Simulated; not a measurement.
**Quasiparticle gap of Ge3H2 (hydrogen-terminated (110) film, 3 layers)**

How far does one-shot GW move the PBEsol gap of Ge3H2 (hydrogen-terminated (110) film, 3 layers)?

Main program and level: unnamed code; PBEsol, then G0W0 on it, plane waves, PAW.

### 1. Starting point

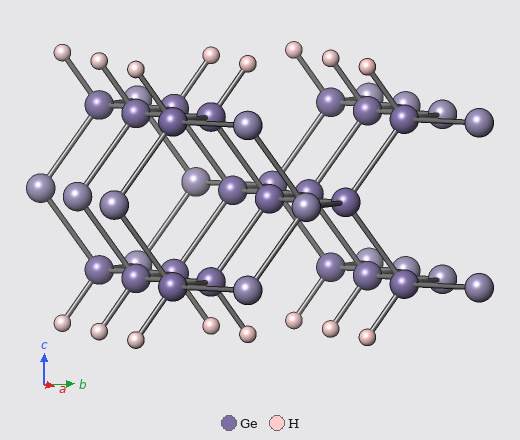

The cell as given, from the side, with the c axis up (germanium purple, hydrogen pink). 2×1×1 cells are drawn. Some periodic images of atoms are drawn too.

The cell holds 10 atoms: 6 Ge and 4 H. Cell: a = 4.001 Å, b = 5.658 Å, c = 36.100 Å, α = 90.0°, β = 90.0°, γ = 90.0°. It derives from Ge. Vacuum lies along c.

Structure file:

```cif
data_structure
_symmetry_space_group_name_H-M 'P 1'
_symmetry_Int_Tables_number 1
_cell_length_a 4.0008
_cell_length_b 5.6580
_cell_length_c 36.1000
_cell_angle_alpha 90.000
_cell_angle_beta 90.000
_cell_angle_gamma 90.000
_cell_volume 817.18
loop_
_atom_site_label
_atom_site_type_symbol
_atom_site_fract_x
_atom_site_fract_y
_atom_site_fract_z
_atom_site_occupancy
Ge1 Ge 0.00000 0.00289 0.44545 1
Ge2 Ge 0.00000 0.74984 0.50000 1
Ge3 Ge 0.50000 0.50016 0.50000 1
Ge4 Ge 0.50000 0.24711 0.44545 1
Ge5 Ge 0.00000 0.00289 0.55455 1
Ge6 Ge 0.50000 0.24711 0.55455 1
H7 H 0.00000 0.84347 0.41050 1
H8 H 0.50000 0.40653 0.41050 1
H9 H 0.00000 0.84347 0.58950 1
H10 H 0.50000 0.40653 0.58950 1
```

The structure was relaxed with PBEsol (ions only). The runs that relaxed it are not among those shown. The Coulomb interaction is cut off across the vacuum.

The logs state that the PAW files were generated under PBE.

### 2. Bands along the symmetry lines

Levels along a band path and on the mesh show where this functional puts the band edges.

This step: DFT, PBEsol, plane waves, PAW; PAW set soft_1.

Contents of input.yaml:

```yaml
crystal:
  lattice:
    - [4.000810168, 0.0, 0.0]
    - [0.0, 5.658, 0.0]
    - [0.0, 0.0, 36.1]
  atoms:
    - { symbol: Ge, position: [0.0, 0.0028933732, 0.4454476019] }
    - { symbol: Ge, position: [0.0, 0.7498390327, 0.5] }
    - { symbol: Ge, position: [0.5, 0.5001609673, 0.5] }
    - { symbol: Ge, position: [0.5, 0.2471066268, 0.4454476019] }
    - { symbol: Ge, position: [0.0, 0.0028933732, 0.5545523981] }
    - { symbol: Ge, position: [0.5, 0.2471066268, 0.5545523981] }
    - { symbol: H, position: [0.0, 0.8434685722, 0.4104954559] }
    - { symbol: H, position: [0.5, 0.4065314278, 0.4104954559] }
    - { symbol: H, position: [0.0, 0.8434685722, 0.5895045441] }
    - { symbol: H, position: [0.5, 0.4065314278, 0.5895045441] }
  periodic: [true, true, false]
kpoints:
  mp_grid: { grid: [6, 4, 1] }
  band_path:
    path: [[0, 0, 0], [0.5, 0, 0], [0.5, 0.5, 0], [0, 0.5, 0], [0, 0, 0]]
    npoints: 10
hamiltonian:
  xc: pbesol
  pseudopotentials: { kind: paw, paw: { folder: soft_1 }, xc_functional: pbe }
scf:
  occupations: { method: fermi_dirac, width: 0.02 }
  n_extra_bands: 7
output:
  eigenvalues: true
  write_density: true
  write_potential: true
  elf: true
  volumetric_format: npy
```

Launch:

```sh
$ dft run input.yaml --threads 3 --pin off --max-ram 92160MiB --backend cuda --events-out ev --progress --plain --runs-dir out --devices 1 --max-vram 13GiB
```

Numbers of over 12 decimals in the logs are rounded to 6 here.

The log of the run:

```text
scf.n_extra_bands = 7 over 44 filled bands (N_el = 88.0): the run solves 51 bands
GPUs: using 1 of 1 available (devices: 1).
Engine: dft, x86_64-unknown-linux-gnu
Pseudopotentials: kind: paw
Pseudopotential: Ge, paw, valence charge 14, recommended cutoff 420 eV (normal), soft_1/Ge.paw
Pseudopotential: H, paw, valence charge 1, recommended cutoff 420 eV (normal), soft_1/H.paw
Functional definition: PBEsol
  exchange = pbesol_x
  correlation = pbesol_c
device memory: the entry about to start is reckoned to put 6.6 GiB on a device that reports 55.1 GiB free (of which the cap on the GPU budget leaves the run 13.0 GiB)
GPU FFT provider: cuFFT
GPU libraries: cuBLAS 13.8.2, cuFFT 12.4.0, cuSOLVER 12.3.4
Crystal: 10 atoms, lattice volume = 817.181 Å³
Basis set: ecut = 420 eV, 16051 PW (Γ)
Bands: 51, of which v1, the nominal top of the filled ones, is band 44 counted from 1 (43 counted from 0)
Symmetry: 8 space group operations
Space group: Pmma (ITA 51), of the structure as read, at distance tolerance 9.3e-5 Å
k-points: 12 of 24
Non-local potential: Ge, projectors of the file, l = 0: 2, l = 1: 2, l = 2: 3, l = 3: 1
Non-local potential: H, projectors of the file, l = 0: 2, l = 1: 1
PAW form: soft (Blöchl's): semilocal exchange-correlation on the pseudo side does not see the compensation charge
PAW frozen core: Ge, regenerated for the run's functional, and the local potential with it (the file was generated under x = pbe(κ = 0.804, μ = 0.219515), c = pbe(β = 0.066725))
PAW one-centre angular grid: Ge, 590 points (default); XC on 64 Gauss nodes
PAW one-centre angular grid: H, 110 points (default); XC on 64 Gauss nodes
Initial density: superposition of atomic densities (neutral atoms: chi_scale 0, normalization atom)
Initial wavefunctions: pseudopotential atomic-orbital guess
GPU buffer pool allocated for 262440 grid points (all kernels)
GPU transforms: local potential and band sums: pruned to the plane-wave sphere, on 27×40×243
Functional: x = pbesol(κ = 0.804, μ = 0.123457), c = pbesol(β = 0.046)
SCF iter   1: F=—  HF=-25583.536147 eV  |F-HF|=—  |Δ(HF+E_count)|=         —  Δρ=2.33e-2  dr2=3.74e0  ethr=3.10e-3  ⟨swp⟩=11.1  Hψ=2787  notcnv=0
preconditioner: auto → Resta (q_TF=auto, 1.882 Å⁻¹)  ε∞=1.3  [insulator: Δε(μ)=1.253 eV  Ē_g=21.376 eV  σ=0.020 eV  W_gap=1.00  n_scr=76 (ndim 8)  ℏωp=12.2 eV  f_vac=0.748  D(μ)=0.00/eV (n_scr^D=0)  ε∞_Penn≈1.3  vacuum switching on, ρ_ref=3.3e-2 e/Å³]
SCF iter   2: F=—  HF=-25582.649265 eV  |F-HF|=—  |Δ(HF+E_count)|=   8.87e-1  Δρ=1.01e-2  dr2=7.01e-1  ethr=3.10e-3  ⟨swp⟩=3.0  Hψ=912  notcnv=0  defer=28
SCF iter   3: F=—  HF=-25582.510172 eV  |F-HF|=—  |Δ(HF+E_count)|=   1.39e-1  Δρ=1.75e-3  dr2=1.08e-1  ethr=7.97e-4  ⟨swp⟩=4.4  Hψ=895  notcnv=0  defer=28
SCF iter   4: F=—  HF=-25582.485547 eV  |F-HF|=—  |Δ(HF+E_count)|=   2.46e-2  Δρ=8.91e-4  dr2=5.07e-3  ethr=1.23e-4  ⟨swp⟩=4.2  Hψ=1009  notcnv=0  defer=28
SCF iter   5: F=—  HF=-25582.485608 eV  |F-HF|=—  |Δ(HF+E_count)|=   6.19e-5  Δρ=2.27e-4  dr2=4.30e-4  ethr=5.76e-6  ⟨swp⟩=3.2  Hψ=957  notcnv=0  defer=29
SCF iter   6: F=—  HF=-25582.485641 eV  |F-HF|=—  |Δ(HF+E_count)|=   3.23e-5  Δρ=4.17e-5  dr2=1.45e-5  ethr=4.88e-7  ⟨swp⟩=3.7  Hψ=1297  notcnv=0  defer=29
SCF iter   7: F=—  HF=-25582.485872 eV  |F-HF|=—  |Δ(HF+E_count)|=   2.31e-4  Δρ=1.42e-5  dr2=1.22e-6  ethr=1.65e-8  ⟨swp⟩=2.7  Hψ=1135  notcnv=0  defer=29
SCF iter   8: F=—  HF=-25582.485872 eV  |F-HF|=—  |Δ(HF+E_count)|=   2.38e-7  Δρ=5.39e-6  dr2=1.75e-7  ethr=1.39e-9  ⟨swp⟩=2.6  Hψ=1130  notcnv=0  defer=29
SCF iter   9: F=-25582.485873 eV  HF=-25582.485873 eV  |F-HF|=9.52e-9  |Δ(HF+E_count)|=   1.95e-7  Δρ=1.12e-6  dr2=9.06e-9  ethr=1.14e-10  ⟨swp⟩=15.9  Hψ=2620  notcnv=0
SCF 1 converged in 9 iterations: F = -25582.485873 eV  dr2 = 9.06e-9
  greatest PAW one-centre occupation: 0.998 electrons in one spin orbital (limit 2), on the Ge atom at site 5 (counted from 0), in its partial waves of l = 2
device memory: the entry about to start is reckoned to put 4.9 GiB on a device that reports 54.9 GiB free (of which the cap on the GPU budget leaves the run 13.0 GiB)
NSCF: frozen V_eff on 41 k-points
WARN: The output density's exchange-correlation potential varies sharply where the density is thin. Do not read a vacuum level from v_tot or v_xc, or from such a field of the output density. On a cell that repeats whose density bears no net charge and no dipole along the vacuum's axis use v_es (v_loc + v_h of the components); under efield.dipole_correction with no amplitude use v_es + v_field, which holds any externa [...]
SCF converged after 9 iterations
Free energy (F): -25582.485873 eV
Harris-Foulkes:  -25582.485873 eV  (|F-HF|=9.52e-9)
Internal energy: -25582.485873 eV  (E = F + TS)
E sigma→0 (E₀):  -25582.485873 eV
Fermi energy:    -3.931707 eV
--- Per-component energies (eV) ---
  E_band       = -2000.163801
  E_kinetic    = 607.734019
  E_local      = -230896.778590  (includes V_loc(G=0)·N_el)
  E_nonlocal   = 1323.610738
  E_hartree    = 114580.471549
  E_xc         = -458.579784
  E_vxc        = -432.692889  (∫ρ·V_xc dr)
  E_paw        = -11842.195997  (= ΣΔE_a)
  E_vpaw       = -1762.967087  (= ΣTr[D̂ρ^β])
  E_aug_tail   = -0.003477  (compensation charges beyond the density's cutoff)
  E_ewald      = 101097.748044
  E_core_change = 5.507627  (= ΣΔE_core)
  E_smearing   = -0.000000  (= −TS)
  E_closure    = 0.000000  (closes the sum)
  Σ components = -25582.485873   (vs F -25582.485873, Δ=0.00e0)
--- Band table (eV; the first three rows and the last of 12) ---
  k-point 0: bands = [... 40 lower, -5.9050, -5.6437, -5.5891, -4.5024, -3.0426, -2.6541, -2.2181, -1.9479 (-1.9479°), ... 3 higher]
  k-point 1: bands = [... 40 lower, -6.0218, -5.7127, -5.6071, -5.0143, -3.0594, -2.8969, -2.6752, -1.5840 (-1.5840°), ... 3 higher]
  k-point 2: bands = [... 40 lower, -5.9429, -5.8463, -5.6789, -5.5690, -3.3610, -2.9132, -2.6054, -1.3785, ... 3 higher]
  k-point 11: bands = [... 40 lower, -6.8340, -6.8340, -6.3989, -6.3989, -2.3335, -2.3335, -0.6455, -0.6455, ... 3 higher]
  ° read free of the cell's end (the report's vacuum.weakly_bound_levels)
```

The job ended after 20 s (1 × NVIDIA H100 80GB HBM3 (shared by 6 runs) with 3 threads of AMD EPYC 7R13 (Zen 3), shared host; peak memory 1.2 GiB).

This step gave:

```yaml
filled_bands: 44
gap: 1.141 eV
valence_top_at: Γ
conduction_bottom_at: Y
least_direct_gap: 1.460 eV
cell_height: 36.1 Å
thickness_between_outer_atoms: 6.462 Å
ionisation_potential_top_face: 4.503 eV
electron_affinity_top_face: 3.361 eV
```

Over mesh and path the gap is 1.141 eV, from k = Γ to k = (0.000, 0.500, 0.000). The least direct gap found is 1.460 eV, at k = Γ. The program's warnings for this run: xc potential rough in thin density.

The electronic bands at the labelled points (eV, zero at the top of the highest nominally filled band):

```csv
point,band 41,band 42,band 43,band 44,band 45,band 46,band 47,band 48
Γ,-1.40,-1.14,-1.09,0.00,1.46,1.85,2.28,2.55
X,-3.09,-3.09,-2.11,-2.11,1.85,1.85,2.36,2.36
S,-2.33,-2.33,-1.90,-1.90,2.17,2.17,3.86,3.86
Y,-1.44,-1.34,-1.18,-1.07,1.14,1.59,1.90,3.12
Γ,-1.40,-1.14,-1.09,0.00,1.46,1.85,2.28,2.55
```

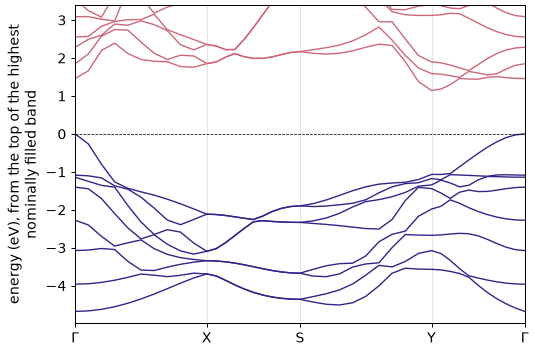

Electronic bands along the path; lines of filled and empty bands in two colours.

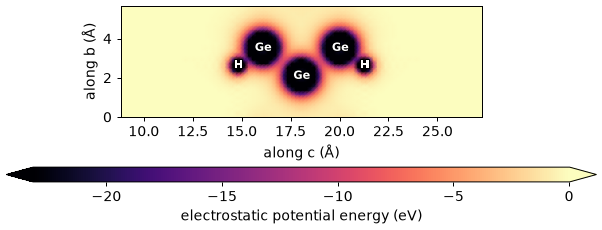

Electrostatic potential energy in the cb plane at fractional x = 0.000, with atoms of Ge and H within 0.2 Å of it. With pseudopotentials it is smooth inside the atoms' cores, unlike the true potential. The map starts off the cell's origin, so that atoms lie inside it. The far vacuum is left out of the map.

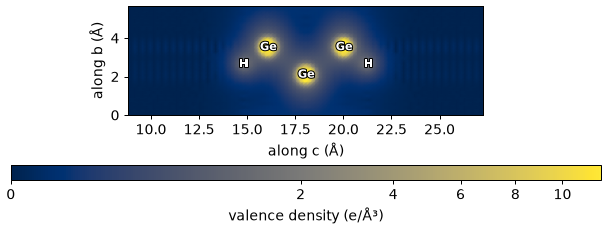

Valence density in the cb plane at fractional x = 0.000, with atoms of Ge and H within 0.2 Å of it. It is the smooth field of the valence electrons, not physical close to the nuclei. The map starts off the cell's origin, so that atoms lie inside it. The colour scale is stretched toward low values. The far vacuum is left out of the map.

### 3. One-shot GW

G0W0 replaces the xc potential by a self-energy built once from the orbitals of the start. Levels are corrected in the window of bands that the input names, at points of the mesh.

This step: G0W0 on PBEsol, plane waves, PAW; PAW set soft_1.

input.yaml, the sections that differ from step 2:

```yaml
kpoints:
  mp_grid: { grid: [4, 4, 1] }
scf:
  occupations: { method: fixed }
  convergence: { dr2_threshold: 1.0e-10 }
gw:
  n_empty_bands: 1205
  ecut_chi: 75.0
  qp_bands: [v3, c3]
  qp_kpoints: band_edges
  screening: { model: contour_deformation }
# crystal, hamiltonian: as in step 2
# output: removed
```

The log of the run:

```text
GPUs: using 1 of 1 available (devices: 1).
[...]
GPU FFT provider: cuFFT
GPU libraries: cuBLAS 13.8.2, cuFFT 12.4.0, cuSOLVER 12.3.4
Crystal: 10 atoms, lattice volume = 817.181 Å³
Basis set: ecut = 420 eV, 16051 PW (Γ)
Bands: 54, of which v1, the nominal top of the filled ones, is band 44 counted from 1 (43 counted from 0)
Symmetry: 8 space group operations
[...]
k-points: 9 of 16
[...]
GPU buffer pool allocated for 262440 grid points (all kernels)
[...]
SCF iter   1: F=—  HF=-25583.429111 eV  |F-HF|=—  |Δ(HF+E_count)|=         —  Δρ=2.34e-2  dr2=3.78e0  ethr=3.10e-3  ⟨swp⟩=5.8  Hψ=1732  notcnv=0  defer=71
[...]
SCF iter  11: F=-25582.372626 eV  HF=-25582.372626 eV  |F-HF|=2.26e-10  |Δ(HF+E_count)|=  5.09e-11  Δρ=4.29e-8  dr2=1.81e-11  ethr=1.00e-12  ⟨swp⟩=17.2  Hψ=2555  notcnv=0
SCF 1 converged in 11 iterations: F = -25582.372626 eV  dr2 = 1.81e-11
[...]
NSCF: frozen V_eff on 9 k-points
the band table was solved once the SCF had ended and its energy, with any forces and stress, was formed, with the checks that follow a solve (2406 applications of the Hamiltonian). They found nothing against the state; the energy, forces and stress were not computed again (output.eigenvalues in the input reference)
[...]
G₀W₀ screening: q 1/9
[... further progress lines ...]
SCF converged after 11 iterations
Free energy (F): -25582.372626 eV
[...]
Internal energy: -25582.372626 eV  (E = F + TS)
E sigma→0 (E₀):  -25582.372626 eV
Fermi energy:    -4.485421 eV
[...]
--- Band table (eV; the first three rows and the last of 9) ---
  k-point 0: bands = [... 40 lower, -5.8936, -5.6287, -5.5783, -4.4854, -3.0320, -2.6439, -2.2100, -1.9393 (-1.9393°), ... 6 higher]
  k-point 1: bands = [... 40 lower, -6.0099, -5.7012, -5.5920, -4.9975, -3.0495, -2.8868, -2.6663, -1.5754 (-1.5753°), ... 6 higher]
  k-point 2: bands = [... 40 lower, -5.9279, -5.8285, -5.6662, -5.5539, -3.3517, -2.9032, -2.5963, -1.3678, ... 6 higher]
  k-point 8: bands = [... 40 lower, -6.8220, -6.8220, -6.3858, -6.3858, -2.3194, -2.3194, -0.6362, -0.6362, ... 6 higher]
  ° read free of the cell's end (the report's vacuum.weakly_bound_levels)
--- G₀W₀: contour deformation, 7 samples at zero and on the imaginary axis and 1 off it, 16 q-points, 1205 empty bands' worth ---
  eigenvalues of the whole cell's RPA ε∞ on this k-mesh (on a slab, of 1 + 4πα/V) = 1.1760, 2.4570, 5.1570; static W/v taken at q = 0 is 0.486775
  bands read: the sum over 1249 bands ends inside a degenerate multiplet in 3 slots, whose members it reads at an even weight; the widest, k=6: bands 1249 to 1250 (counted from 1) at 1/2 each
  gw.qp_kpoints: band_edges: 5 of 9 stored k-points solved, in 1 pass; an edge of the gap read off the rows below is read off those points alone
    valence top: of the k-points left out ik 4 came nearest to being solved in a further pass, in band 44 (counted from 1, as in the quasiparticle table): it holds the edge there only if its correction is more favourable than any solved in that band by at least 1.345 eV; those differ by 0.167 eV
    conduction bottom: of the k-points left out ik 3 came nearest to being solved in a further pass, in band 45 (counted from 1, as in the quasiparticle table): it holds the edge there only if its correction is more favourable than any solved in that band by at least 0.615 eV; those differ by 0.228 eV
    ik  band        ε_KS         Σx   Σc(E_QP)       V_xc       Z   E_QP_lin       E_QP  E_QP is
     0    42     -5.6287   -15.3931     1.2740   -13.5578  0.7333    -6.2010    -6.1900  root
     0    43     -5.5783   -14.5575     1.0435   -12.9720  0.7393    -6.1293    -6.1203  root
     0    44     -4.4854   -15.5668     0.8248   -14.2696  0.7460    -4.9642    -4.9579  root
     0    45     -3.0320    -7.4838    -3.5699   -11.4769  0.7519    -2.6034    -2.6089  root
     0    46     -2.6439   -10.9085    -3.6566   -15.3424  0.7429    -1.8462    -1.8665  root
     0    47     -2.2100    -8.4782    -3.7886   -12.8548  0.7384    -1.6101    -1.6220  root
     1    42     -5.7012   -15.5262     1.2386   -13.7317  0.7362    -6.2664    -6.2569  root
     1    43     -5.5920   -15.4337     1.2618   -13.6140  0.7337    -6.1603    -6.1499  root
     1    44     -4.9975   -15.3441     0.9752   -13.8749  0.7416    -5.4986    -5.4915  root
     1    45     -3.0495    -9.3832    -3.4256   -13.4313  0.7513    -2.4151    -2.4270  root
     1    46     -2.8868    -7.5822    -3.5415   -11.5604  0.7509    -2.4442    -2.4501  root
     1    47     -2.6663    -9.1481    -3.5349   -13.2809  0.7459    -2.0562    -2.0685  root
     2    42     -5.8285   -15.2074     1.3114   -13.3853  0.7350    -6.3484    -6.3391  root
     2    43     -5.6662   -15.0811     1.1386   -13.4076  0.7375    -6.2097    -6.2010  root
     2    44     -5.5539   -15.4823     1.2523   -13.6746  0.7351    -6.1197    -6.1093  root
     2    45     -3.3517    -9.1268    -3.3374   -13.0648  0.7546    -2.7399    -2.7511  root
     2    46     -2.9032    -9.0930    -3.4002   -12.9940  0.7471    -2.3949    -2.4024  root
     2    47     -2.5963    -7.9789    -3.5214   -11.9781  0.7466    -2.1111    -2.1186  root
     6    42     -7.5797   -14.7310     1.8654   -12.2849  0.7108    -8.1728    -8.1604  root
     6    43     -6.6039   -14.9985     1.5735   -12.8226  0.7271    -7.2197    -7.2063  root
     6    44     -6.6039   -14.9985     1.5735   -12.8226  0.7271    -7.2197    -7.2063  root
     6    45     -2.6375    -6.7244    -3.4648   -10.5833  0.7583    -2.2388    -2.2435  root
     6    46     -2.6375    -6.7244    -3.4648   -10.5833  0.7583    -2.2388    -2.2435  root
     6    47     -2.1329    -7.3538    -3.5964   -11.3704  0.7505    -1.7070    -1.7127  root
     7    42     -6.8046   -15.0597     1.6040   -12.8696  0.7242    -7.4038    -7.3906  root
     7    43     -6.7459   -15.0538     1.7023   -12.7124  0.7235    -7.4005    -7.3850  root
     7    44     -6.7459   -15.0538     1.7023   -12.7124  0.7235    -7.4005    -7.3850  root
     7    45     -2.4991    -7.5542    -3.4851   -11.5127  0.7548    -2.0188    -2.0257  root
     7    46     -2.4991    -7.5542    -3.4851   -11.5127  0.7548    -2.0188    -2.0257  root
     7    47     -1.6906    -7.0966    -3.7127   -11.2532  0.7485    -1.2394    -1.2467  root
```

Wall time 97 s (1 × NVIDIA H100 80GB HBM3 (shared by 6 runs) with 3 threads); peak memory 6.7 GiB; 2.6 min of CPU time.

Numbers from this step:

```yaml
bands_summed: 1249
plane_waves_in_the_screening_matrix: 1165
q_points_in_the_mesh: 16
g0w0_gap_over_the_corrected_points: 2.207 eV
k_of_the_valence_top: 0, 0, 0
k_of_the_conduction_bottom: 0, -0.5, 0
starting_gap_on_the_mesh: 1.134 eV
z_at_the_valence_top: 0.7460
z_at_the_conduction_bottom: 0.7546
least_direct_g0w0_gap_over_the_corrected_points: 2.349 eV
```

Over 5 of 9 irreducible mesh points the G0W0 gap is 2.207 eV, from k = Γ to k = (0.000, -0.500, 0.000). The PBEsol gap of this run on the mesh is 1.134 eV. The two states that bound the G0W0 gap lie that far apart at the start, so the correction of the gap is 2.207 − 1.134 = +1.073 eV. The start of this run differs from the step before in mesh (6×4×1 and 4×4×1).

Labels follow the order of the start: v1 is the top filled band, c1 the lowest empty one; levels that stay degenerate share a row, the window can cut a multiplet, doubted levels are not marked in this list, bands outside the window were not corrected, and the list may be a part of the corrected levels. The levels before and after the correction (eV, zero at the valence-band top of each column):

```csv
,conduction bottom,valence top
Kohn-Sham,1.13,0.00
G0W0,2.21,0.00
```

```csv
,level,occupation,energy (eV)
Kohn-Sham,Γ v3,2,-1.143
Kohn-Sham,Γ v2,2,-1.093
Kohn-Sham,Γ v1,2,0.000
Kohn-Sham,Γ c1,0,1.453
Kohn-Sham,Γ c2,0,1.842
Kohn-Sham,Γ c3,0,2.275
Kohn-Sham,(0 -0.5 0) v3,2,-1.343
Kohn-Sham,(0 -0.5 0) v2,2,-1.181
Kohn-Sham,(0 -0.5 0) v1,2,-1.069
Kohn-Sham,(0 -0.5 0) c1,0,1.134
Kohn-Sham,(0 -0.5 0) c2,0,1.582
Kohn-Sham,(0 -0.5 0) c3,0,1.889
G0W0,Γ v3,2,-1.232
G0W0,Γ v2,2,-1.162
G0W0,Γ v1,2,0.000
G0W0,Γ c1,0,2.349
G0W0,Γ c2,0,3.091
G0W0,Γ c3,0,3.336
G0W0,(0 -0.5 0) v3,2,-1.381
G0W0,(0 -0.5 0) v2,2,-1.243
G0W0,(0 -0.5 0) v1,2,-1.151
G0W0,(0 -0.5 0) c1,0,2.207
G0W0,(0 -0.5 0) c2,0,2.556
G0W0,(0 -0.5 0) c3,0,2.839
```

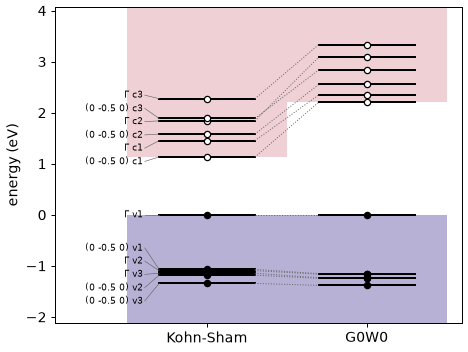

Levels before and after the correction. Shaded: valence and conduction bands. Filled marks are occupied levels, open marks empty ones.

The parts of the quasiparticle energy for the two states that bound the G0W0 gap, in eV on the run's own scale (QP = start + Σx + Σc − Vxc, with Σc at the quasiparticle energy):

```csv
edge,k,band,start,Σx,Σc,Vxc,Z,QP
valence top,Γ,44,−4.485,−15.567,0.825,−14.270,0.746,−4.958
conduction bottom,"(0.000, -0.500, 0.000)",45,−3.352,−9.127,−3.337,−13.065,0.755,−2.751
```

(Part 1 of 2 ends here.)

[Paths, hosts, dates, memory and timing lines, banners, echoed tables and standing remarks are left out of the program output.]

[Logs are printed without paths, hosts, clocks, repeated set-up lines and the standing remarks that a program may print on its own settings, such as how far it seeks lower states.]

[Runs of the session that timed out or met a known fault of the program may be left out.]

[Cells called generated may have been cut or substituted from an entry of the Crystallography Open Database or the Materials Project.]

[Hosts, paths, dates, database ids (printed as entryN), source tags and the programs' standing remarks are cut or masked in the printed files.]
